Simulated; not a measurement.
# Carriers in Al3Ga5As8 (alloy, x = 0.625, one random ordering in a cell of 16 atoms, cell built by hand)

Wanted: the gap, valleys, effective masses and constant-relaxation-time transport of Al3Ga5As8 (alloy, x = 0.625, one random ordering in a cell of 16 atoms, cell built by hand).

Main program and level: unnamed code; DFT r2SCAN, scalar-relativistic, plane waves, PAW; PAW set soft_1.

The structure was built from a prototype and need not be the compound's stable phase.

### Step 1. Starting point

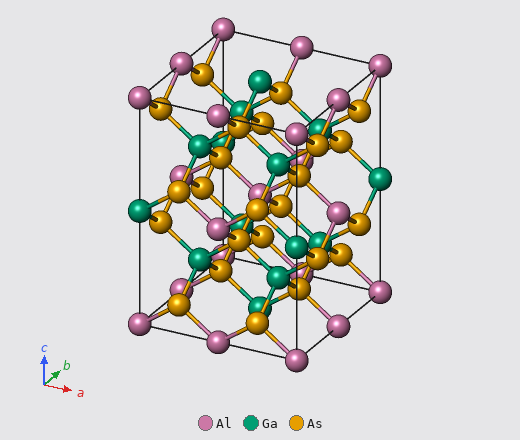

The starting structure, seen from a free direction (aluminium pink, gallium teal, arsenic orange). This picture shows the conventional cell, with its axes. Some periodic images of atoms are drawn too.

Coordinates:

```cif
data_structure
_symmetry_space_group_name_H-M 'P 1'
_symmetry_Int_Tables_number 1
_cell_length_a 7.9988
_cell_length_b 7.9988
_cell_length_c 7.9988
_cell_angle_alpha 120.000
_cell_angle_beta 120.000
_cell_angle_gamma 90.000
_cell_volume 361.87
loop_
_atom_site_label
_atom_site_type_symbol
_atom_site_fract_x
_atom_site_fract_y
_atom_site_fract_z
_atom_site_occupancy
Al1 Al 0.00000 0.00000 0.00000 1
Ga2 Ga 0.50000 0.00000 0.00000 1
Ga3 Ga 0.00000 0.00000 0.50000 1
Al4 Al 0.50000 0.00000 0.50000 1
Al5 Al 0.00000 0.50000 0.50000 1
Ga6 Ga 0.50000 0.50000 0.50000 1
Ga7 Ga 0.00000 0.50000 0.00000 1
Ga8 Ga 0.50000 0.50000 0.00000 1
As9 As 0.12500 0.87500 0.75000 1
As10 As 0.62500 0.87500 0.75000 1
As11 As 0.12500 0.87500 0.25000 1
As12 As 0.62500 0.87500 0.25000 1
As13 As 0.12500 0.37500 0.25000 1
As14 As 0.62500 0.37500 0.25000 1
As15 As 0.12500 0.37500 0.75000 1
As16 As 0.62500 0.37500 0.75000 1
```

### Step 2. A first look on a coarse mesh

A coarse mesh with broad smearing shows cheaply whether there is a gap and how far the cell is from rest. The later settings follow from it.

The input, input.yaml:

```yaml
crystal:
  lattice:
    - [-3.999396, 3.999396, 5.656]
    - [3.999396, -3.999396, 5.656]
    - [3.999396, 3.999396, -5.656]
  atoms:
    - { symbol: Al, position: [0.0, 0.0, 0.0] }
    - { symbol: Ga, position: [0.5, 0.0, 0.0] }
    - { symbol: Ga, position: [0.0, 0.0, 0.5] }
    - { symbol: Al, position: [0.5, 0.0, 0.5] }
    - { symbol: Al, position: [0.0, 0.5, 0.5] }
    - { symbol: Ga, position: [0.5, 0.5, 0.5] }
    - { symbol: Ga, position: [0.0, 0.5, 0.0] }
    - { symbol: Ga, position: [0.5, 0.5, 0.0] }
    - { symbol: As, position: [0.125, 0.875, 0.75] }
    - { symbol: As, position: [0.625, 0.875, 0.75] }
    - { symbol: As, position: [0.125, 0.875, 0.25] }
    - { symbol: As, position: [0.625, 0.875, 0.25] }
    - { symbol: As, position: [0.125, 0.375, 0.25] }
    - { symbol: As, position: [0.625, 0.375, 0.25] }
    - { symbol: As, position: [0.125, 0.375, 0.75] }
    - { symbol: As, position: [0.625, 0.375, 0.75] }
kpoints:
  mp_grid: { grid: [4, 4, 4] }
hamiltonian:
  xc: r2scan
  pseudopotentials: { kind: paw, paw: { folder: soft_1 } }
scf:
  occupations: { method: gaussian, width: 0.1 }
output:
  forces: true
  stress: true
  eigenvalues: true
```

On the command line:

```sh
$ dft run input.yaml --threads 4 --pin off --max-ram 10240MiB --backend cpu --events-out ev --progress --plain --runs-dir out
```

Numbers of over 12 decimals in the logs are rounded to 6 here.

What it wrote:

```text
Engine: dft, x86_64-unknown-linux-gnu
Pseudopotentials: kind: paw
Pseudopotential: Al, paw, valence charge 3, recommended cutoff 500 eV (meta_gga), soft_1/Al.paw
Pseudopotential: Ga, paw, valence charge 13, recommended cutoff 500 eV (meta_gga), soft_1/Ga.paw
Pseudopotential: As, paw, valence charge 15, recommended cutoff 500 eV (meta_gga), soft_1/As.paw
Functional definition: r2SCAN
  parameter k0 = 0.174
  parameter k1 = 0.065
  parameter a1 = 4.9479
  exchange = r2scan_x(k0 = k0, k1 = k1, a1 = a1)
  correlation = r2scan_c
Crystal: 16 atoms, lattice volume = 361.875 Å³
Basis set: ecut = 500 eV, 9257 PW (Γ), exchange–correlation on 240×240×240 points (64 copies of the dense FFT grid, shifted against one another)
Bands: 117, of which v1, the nominal top of the filled ones, is band 97 counted from 1 (96 counted from 0)
Symmetry: 8 space group operations
Space group: I-4m2 (ITA 119), of the structure as read, at distance tolerance 7.1e-5 Å
k-points: 13 of 64 (time reversal used)
Non-local potential: Al, projectors of the file, l = 0: 2, l = 1: 2, l = 2: 1
Non-local potential: Ga, projectors of the file, l = 0: 2, l = 1: 2, l = 2: 3, l = 3: 1
Non-local potential: As, projectors of the file, l = 0: 2, l = 1: 2, l = 2: 3, l = 3: 1
PAW form: soft (Blöchl's): semilocal exchange-correlation on the pseudo side does not see the compensation charge
PAW frozen core: Al, regenerated for the run's functional (the file was generated under x = pbe(κ = 0.804, μ = 0.219515), c = pbe(β = 0.066725))
PAW frozen core: Ga, regenerated for the run's functional (the file was generated under x = pbe(κ = 0.804, μ = 0.219515), c = pbe(β = 0.066725))
PAW frozen core: As, regenerated for the run's functional (the file was generated under x = pbe(κ = 0.804, μ = 0.219515), c = pbe(β = 0.066725))
PAW one-centre angular grid: Al, 302 points (default); XC on 160 Gauss nodes
PAW one-centre angular grid: Ga, 590 points (default); XC on 160 Gauss nodes
PAW one-centre angular grid: As, 590 points (default); XC on 160 Gauss nodes
Initial density: superposition of atomic densities (chi_scale 0.1, normalization cell, long waves kept (reshape's long-wave potential 0.02 eV rms))
Initial wavefunctions: pseudopotential atomic-orbital guess
Functional: x = r2scan, c = r2scan; τ floored in thin density (d = 2e-4 eV/Å³)
iter 1 solved again at ethr=2.63e-3 eV; its pass at ethr=3.10e-3 eV (dr2=5.10e0 eV) is discarded
SCF iter   1: F=—  HF=-59497.622832 eV  |F-HF|=—  |Δ(HF+E_count)|=         —  Δρ=4.71e-2  dr2=5.10e0  dr2_τ=6.21e-2  ethr=2.63e-3  ⟨swp⟩=1.2  Hψ=7711  notcnv=0
preconditioner: auto → Resta (q_TF=auto, 2.459 Å⁻¹)  ε∞=3.2  [insulator: Δε(μ)=1.307 eV  Ē_g=14.181 eV  σ=0.100 eV  W_gap=1.00  n_scr=88 (ndim 8)  ℏωp=20.8 eV  f_vac=0.000  D(μ)=0.00/eV (n_scr^D=0)  ε∞_Penn≈3.2]
SCF iter   2: F=—  HF=-59497.528656 eV  |F-HF|=—  |Δ(HF+E_count)|=   9.42e-2  Δρ=2.57e-2  dr2=1.69e0  dr2_τ=9.08e-3  ethr=2.63e-3  ⟨swp⟩=2.7  Hψ=1814  notcnv=0
SCF iter   3: F=—  HF=-59497.642342 eV  |F-HF|=—  |Δ(HF+E_count)|=   1.14e-1  Δρ=5.50e-3  dr2=1.11e-1  dr2_τ=1.51e-3  ethr=8.71e-4  ⟨swp⟩=3.2  Hψ=2661  notcnv=0  defer=12
SCF iter   4: F=—  HF=-59497.547578 eV  |F-HF|=—  |Δ(HF+E_count)|=   9.48e-2  Δρ=2.47e-3  dr2=1.54e-2  dr2_τ=1.34e-4  ethr=5.71e-5  ⟨swp⟩=2.1  Hψ=3020  notcnv=0  defer=12
SCF iter   5: F=—  HF=-59497.555224 eV  |F-HF|=—  |Δ(HF+E_count)|=   7.65e-3  Δρ=5.41e-4  dr2=9.12e-4  dr2_τ=3.53e-5  ethr=7.95e-6  ⟨swp⟩=3.0  Hψ=2770  notcnv=0  defer=12
SCF iter   6: F=—  HF=-59497.553877 eV  |F-HF|=—  |Δ(HF+E_count)|=   1.35e-3  Δρ=1.87e-4  dr2=8.16e-5  dr2_τ=2.25e-6  ethr=4.70e-7  ⟨swp⟩=2.0  Hψ=2788  notcnv=0  defer=12
SCF iter   7: F=—  HF=-59497.554021 eV  |F-HF|=—  |Δ(HF+E_count)|=   1.44e-4  Δρ=7.07e-5  dr2=1.48e-5  dr2_τ=2.24e-7  ethr=4.21e-8  ⟨swp⟩=2.0  Hψ=2238  notcnv=0  defer=12
SCF iter   8: F=—  HF=-59497.554036 eV  |F-HF|=—  |Δ(HF+E_count)|=   1.47e-5  Δρ=1.21e-5  dr2=6.88e-7  dr2_τ=7.92e-9  ethr=7.65e-9  ⟨swp⟩=2.0  Hψ=2238  notcnv=0  defer=12
SCF iter   9: F=—  HF=-59497.554036 eV  |F-HF|=—  |Δ(HF+E_count)|=   2.85e-7  Δρ=3.39e-6  dr2=5.66e-8  dr2_τ=9.58e-10  ethr=5.15e-11  ⟨swp⟩=8.8  Hψ=7168  notcnv=0
SCF iter  10: F=-59497.554036 eV  HF=-59497.554036 eV  |F-HF|=2.60e-9  |Δ(HF+E_count)|=   2.50e-8  Δρ=1.64e-6  dr2=1.00e-8  dr2_τ=1.31e-10  ethr=2.92e-11  ⟨swp⟩=4.0  Hψ=5128  notcnv=0
SCF 1 converged in 10 iterations: F = -59497.554036 eV  dr2 = 1.00e-8
  greatest PAW one-centre occupation: 0.999 electrons in one spin orbital (limit 2), on the As atom at site 13 (counted from 0), in its partial waves of l = 2
SCF converged after 10 iterations
Free energy (F): -59497.554036 eV
Harris-Foulkes:  -59497.554036 eV  (|F-HF|=2.60e-9)
Internal energy: -59497.554036 eV  (E = F + TS)
E sigma→0 (E₀):  -59497.554036 eV
Fermi energy:    7.716236 eV
--- Per-component energies (eV) ---
  E_band       = -2563.732527
  E_kinetic    = 1409.196217
  E_local      = -26605.237888  (includes V_loc(G=0)·N_el)
  E_nonlocal   = -3571.398211
  E_hartree    = 15136.433718
  E_xc         = -923.368894
  E_vxc        = -1011.068941  (∫ρ·V_xc dr)
  E_paw        = -27655.631639  (= ΣΔE_a)
  E_vpaw       = -3109.498685  (= ΣTr[D̂ρ^β])
  E_aug_tail   = 0.000319  (compensation charges beyond the density's cutoff)
  E_vtau       = 51.403463  (kinetic-family band-sum trace: ∫τ·v_τ [+ j·A + Jᵃ·Aᵃ] dr)
  E_ewald      = -17272.442852
  E_core_change = -15.104805  (= ΣΔE_core)
  E_smearing   = -0.000000  (= −TS)
  E_closure    = -0.000000  (closes the sum)
  Σ components = -59497.554036   (vs F -59497.554036, Δ=0.00e0)
--- Forces (eV/Å), atoms counted from 1 ---
  atom   1  Al    -0.00000000     0.00000000     0.00000000
  atom   2  Ga    -0.01791552    -0.01791552     0.00000000
  atom   3  Ga    -0.01791552     0.01791552    -0.00000000
  atom   4  Al    -0.00000000     0.00000000    -0.04685789
  atom   5  Al    -0.00000000     0.00000000     0.04685789
  atom   6  Ga     0.01791552    -0.01791552    -0.00000000
  atom   7  Ga     0.01791552     0.01791552     0.00000000
  atom   8  Ga     0.00000000     0.00000000     0.00000000
  atom   9  As    -0.00251723    -0.00000000    -0.04824825
  atom  10  As     0.00000000    -0.00251723     0.04824825
  atom  11  As     0.00000000     0.00251723     0.04824825
  atom  12  As     0.02348620     0.00000000    -0.01770182
  atom  13  As     0.00251723     0.00000000    -0.04824825
  atom  14  As     0.00000000     0.02348620     0.01770182
  atom  15  As     0.00000000    -0.02348620     0.01770182
  atom  16  As    -0.02348620     0.00000000    -0.01770182
  max |Σ_I F_I| component: 1.04e-16 eV/Å
--- Stress (GPa, compression-positive) ---
        0.584363       0.000000       0.000000
        0.000000       0.584363       0.000000
        0.000000       0.000000       0.557645
  P = ⅓ Tr σ = 0.5755 GPa (5.755 kbar)
--- Band table (eV; the first three rows and the last of 13) ---
  k-point 0: bands = [... 93 lower, 5.9965, 6.9867, 7.0054, 7.0054, 8.4220, 8.4741, 8.4741, 8.7659, ... 16 higher]
  k-point 1: bands = [... 93 lower, 5.9244, 5.9538, 6.3946, 6.4017, 8.8677, 9.5370, 9.5707, 9.6643, ... 16 higher]
  k-point 2: bands = [... 93 lower, 5.8386, 5.8493, 5.8926, 5.9270, 9.4680, 9.5725, 10.1539, 10.2202, ... 16 higher]
  k-point 12: bands = [... 93 lower, 5.8605, 5.8605, 5.8674, 5.9128, 9.3733, 9.6612, 10.2817, 10.2817, ... 16 higher]
```

It took 57 s on 4 threads of Intel Xeon at 2.50GHz (Skylake/Cascade Lake), shared host; peak memory 2.1 GiB.

This step gave:

```yaml
free_energy: -59497.5540 eV
pressure: 0.5755 GPa
energy_per_atom: -3718.5971 eV
volume_per_atom: 22.62 Å³/atom
vbm_k: 0, 0, 0
cbm_k: 0, 0, 0
gap_on_the_ground_state_mesh: 1.417 eV
direct_gap_on_the_ground_state_mesh: 1.417 eV
```

The cell starts near rest (0.6 GPa), and the mesh shows a gap of 1.42 eV.

### Step 3. Relaxing the structure

Band edges move by tens of meV for each per cent of volume, so cell and ions are relaxed before anything is read from the bands.

Edit input.yaml of step 2 so:

```diff
@@ -28,3 +28,3 @@
 scf:
-  occupations: { method: gaussian, width: 0.1 }
+  occupations: { method: gaussian, width: 0.02 }
 output:
@@ -33 +33,6 @@
   eigenvalues: true
+relax:
+  adjacent_minimum: "off"
+  f_tol: 0.005
+  max_steps: 80
+  cell: { stress_tol: 0.05 }
```

What it wrote:

```text
[...]
Crystal: 16 atoms, lattice volume = 361.875 Å³
Basis set: ecut = 500 eV, 9257 PW (Γ), exchange–correlation on 240×240×240 points (64 copies of the dense FFT grid, shifted against one another)
Bands: 117, of which v1, the nominal top of the filled ones, is band 97 counted from 1 (96 counted from 0)
Symmetry: 8 space group operations
[...]
k-points: 13 of 64 (time reversal used)
[...]
SCF iter  10: F=-59497.554036 eV  HF=-59497.554036 eV  |F-HF|=2.82e-9  |Δ(HF+E_count)|=   2.41e-8  Δρ=1.65e-6  dr2=1.01e-8  dr2_τ=1.31e-10  ethr=2.91e-11  ⟨swp⟩=4.0  Hψ=5127  notcnv=0
SCF 1 converged in 10 iterations: F = -59497.554036 eV  dr2 = 1.01e-8
[...]
relax step   1: F+E_penalty+E_count = -59497.55403588 eV  Δ(F+E_penalty+E_count) = +0.000e0 eV  max|allowed force component| = 4.825e-2 eV/Å  Δτ_max = 0.0000 Å  P = +0.575 GPa  Ω = 361.875 Å³  (10 SCF iters, dr2 threshold 1.00e-7 eV, accepted)
Crystal: 16 atoms, lattice volume = 364.573 Å³
Basis set: ecut = 500 eV, 9305 PW (Γ), exchange–correlation on 240×240×240 points (64 copies of the dense FFT grid, shifted against one another)
[...]
SCF iter   6: F=-59497.559263 eV  HF=-59497.559263 eV  |F-HF|=8.67e-8  |Δ(HF+E_count)|=   1.35e-7  Δρ=6.53e-6  dr2=1.64e-7  dr2_τ=1.34e-9  ethr=4.40e-10  ⟨swp⟩=6.3  Hψ=5893  notcnv=0
SCF 2 converged in 6 iterations: F = -59497.559263 eV  dr2 = 1.64e-7
relax step   2: F+E_penalty+E_count = -59497.55926291 eV  Δ(F+E_penalty+E_count) = -5.227e-3 eV  max|allowed force component| = 8.587e-3 eV/Å  Δτ_max = 0.0053 Å  P = +0.019 GPa  Ω = 364.573 Å³  energy of the carried Pulay correction = -5.028e-4 eV  (6 SCF iters, dr2 threshold 8.54e-7 eV, accepted)
Crystal: 16 atoms, lattice volume = 364.690 Å³
[...]
SCF iter   6: F=-59497.559284 eV  HF=-59497.559284 eV  |F-HF|=4.87e-10  |Δ(HF+E_count)|=   2.20e-9  Δρ=6.64e-7  dr2=2.22e-9  dr2_τ=2.77e-11  ethr=2.38e-12  ⟨swp⟩=5.7  Hψ=5470  notcnv=0
SCF 3 converged in 6 iterations: F = -59497.559284 eV  dr2 = 2.22e-9
[...]
relax step   3: F+E_penalty+E_count = -59497.55928426 eV  Δ(F+E_penalty+E_count) = -2.135e-5 eV  max|allowed force component| = 2.782e-3 eV/Å  Δτ_max = 0.0011 Å  P = -0.006 GPa  Ω = 364.690 Å³  energy of the carried Pulay correction = -5.247e-4 eV  (6 SCF iters, dr2 threshold 4.61e-9 eV, accepted)
[...]
SCF iter   5: F=-59497.559781 eV  HF=-59497.559781 eV  |F-HF|=4.37e-11  |Δ(HF+E_count)|=  4.22e-10  Δρ=1.34e-7  dr2=2.97e-11  dr2_τ=2.89e-12  ethr=1.00e-12  ⟨swp⟩=4.7  Hψ=5008  notcnv=0
SCF 4 converged in 5 iterations: F = -59497.559781 eV  dr2 = 2.97e-11
[...]
relax step   4: F+E_penalty+E_count = -59497.55978117 eV  Δ(F+E_penalty+E_count) = -4.969e-4 eV  max|allowed force component| = 2.778e-3 eV/Å  Δτ_max = 0.0000 Å  P = -0.005 GPa  Ω = 364.690 Å³  stress off target by 6.10e-3 GPa  SCF on the basis re-selected at this cell (its energy is not comparable with the rows above)  (5 SCF iters)
basis re-selected at this cell: Δ(F+E_penalty+E_count) = -4.969e-4 eV, ΔP = +0.001 GPa vs the last step (what re-selecting the basis moved, of the pressure what is left beyond the Pulay correction that the steps carried, after the strain that the cell walked since its last selection, with what the two solves' SCF thresholds leave and, on support functions, any second-order correction that the steps lacked; it is no m [...]
SCF converged after 5 iterations
Free energy (F): -59497.559781 eV
[...]
Internal energy: -59497.559781 eV  (E = F + TS)
E sigma→0 (E₀):  -59497.559781 eV
Fermi energy:    7.595715 eV
[...]
--- Forces (eV/Å), atoms counted from 1 ---
  atom   1  Al    -0.00000000     0.00000000    -0.00000000
  atom   2  Ga    -0.00079958    -0.00079958    -0.00000000
  atom   3  Ga    -0.00079958     0.00079958     0.00000000
  atom   4  Al    -0.00000000     0.00000000    -0.00277763
  atom   5  Al    -0.00000000     0.00000000     0.00277763
  atom   6  Ga     0.00079958    -0.00079958     0.00000000
  atom   7  Ga     0.00079958     0.00079958    -0.00000000
  atom   8  Ga     0.00000000     0.00000000    -0.00000000
  atom   9  As     0.00171680    -0.00000000    -0.00253219
  atom  10  As     0.00000000     0.00171680     0.00253219
  atom  11  As     0.00000000    -0.00171680     0.00253219
  atom  12  As     0.00182156     0.00000000     0.00100911
  atom  13  As    -0.00171680     0.00000000    -0.00253219
  atom  14  As     0.00000000     0.00182156    -0.00100911
  atom  15  As     0.00000000    -0.00182156    -0.00100911
  atom  16  As    -0.00182156     0.00000000     0.00100911
  max |Σ_I F_I| component: 1.07e-16 eV/Å
--- Stress (GPa, compression-positive) ---
       -0.004225       0.000000       0.000000
        0.000000      -0.004225       0.000000
        0.000000       0.000000      -0.006105
  P = ⅓ Tr σ = -0.0049 GPa (-0.049 kbar)
--- Band table (eV; the first three rows and the last of 13) ---
  k-point 0: bands = [... 93 lower, 5.9132, 6.8911, 6.9088, 6.9088, 8.2824, 8.3508, 8.3508, 8.6569, ... 16 higher]
  k-point 1: bands = [... 93 lower, 5.8385, 5.8713, 6.3076, 6.3132, 8.7790, 9.4106, 9.4464, 9.5625, ... 16 higher]
  k-point 2: bands = [... 93 lower, 5.7534, 5.7613, 5.8085, 5.8498, 9.3734, 9.4773, 10.0329, 10.1047, ... 16 higher]
  k-point 12: bands = [... 93 lower, 5.7673, 5.7673, 5.7846, 5.8341, 9.2720, 9.5668, 10.1669, 10.1669, ... 16 higher]
--- Relaxed structure (3 steps of the walk, 3 accepted, 1 SCFs on fresh bases) ---
  F+E_penalty+E_count = -59497.55978117 eV   max|allowed force component| = 2.778e-3 eV/Å   (the final SCF, on the basis selected at the relaxed cell)
  cell:  # Å, volume = 364.6902 Å³
    - [-4.010400, 4.010400, 5.668769]
    - [4.010400, -4.010400, 5.668769]
    - [4.010400, 4.010400, -5.668769]
  atoms:
    - { symbol: Al, position: [0, 0, 0] }
    - { symbol: Ga, position: [0.499875, -0.000124752, -0.000249504] }
    - { symbol: Ga, position: [0.000124752, -0.000124752, 0.5] }
    - { symbol: Al, position: [0.499572, -0.000428356, 0.5] }
    - { symbol: Al, position: [0.000428356, 0.500428, 0.5] }
    - { symbol: Ga, position: [0.499875, 0.500125, 0.5] }
    - { symbol: Ga, position: [0.000124752, 0.500125, 0.000249504] }
    - { symbol: Ga, position: [0.5, 0.5, 0] }
    - { symbol: As, position: [0.124751, 0.874817, 0.750067] }
    - { symbol: As, position: [0.625316, 0.875249, 0.750067] }
    - { symbol: As, position: [0.125183, 0.875249, 0.249933] }
    - { symbol: As, position: [0.624810, 0.875116, 0.250306] }
    - { symbol: As, position: [0.124751, 0.374684, 0.249933] }
    - { symbol: As, position: [0.625496, 0.375190, 0.250306] }
    - { symbol: As, position: [0.124884, 0.375190, 0.749694] }
    - { symbol: As, position: [0.624810, 0.374504, 0.749694] }
```

Elapsed: 3.3 min, on 4 threads; peak memory 2.2 GiB.

Step by step:

```
step  energy less that of the first step (eV)  largest force component (eV/Å)  pressure (GPa)  volume (Å³)
   1                                   0.0000                          0.0482            0.58       361.87
   2                                  -0.0052                          0.0086            0.02       364.57
   3                                  -0.0052                          0.0028           -0.01       364.69
  4*                                  -0.0057                          0.0028            0.00       364.69
```

Relaxation steps marked * repeat the geometry before them on a plane-wave basis chosen anew for their cell, so energy and pressure can jump there.

The run keeps the 8 symmetry operations that it works with, so distortions that break them were not tested.

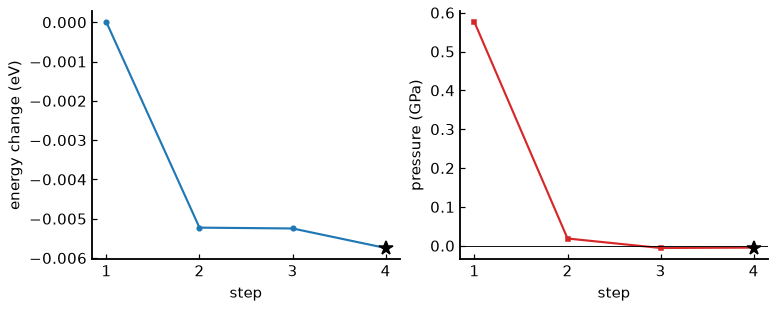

Energy and pressure along the relaxation. Stars mark steps on a basis chosen anew.

```
conventional cell, symmetrised  before   after  change
                         a (Å)   7.999   8.021  +0.3 %
                         b (Å)   7.999   8.021  +0.3 %
                         c (Å)  11.312  11.338  +0.2 %
              volume (Å³/atom)   22.62   22.79  +0.8 %
```

Numbers from this step:

| Quantity | Value |
| --- | --- |
| free energy | -59497.5598 eV |
| pressure | -0.004851 GPa |
| energy per atom | -3718.5975 eV |
| volume per atom | 22.79 Å³/atom |
| gap on the ground-state mesh | 1.374 eV |
| direct gap on the ground-state mesh | 1.374 eV |

The relaxation ends with a largest force component of 0.0028 eV/Å and a pressure of 0.00 GPa.

(Part 1 of 3 ends here.)

[Launcher and loader lines and one remark on files are left out of these logs.]

[Logs are printed without paths, hosts, clocks, repeated set-up lines and the standing remarks that a program may print on its own settings, such as how far it seeks lower states.]

[Hosts, paths, dates, database ids (printed as entryN), source tags and the programs' standing remarks are cut or masked in the printed files.]
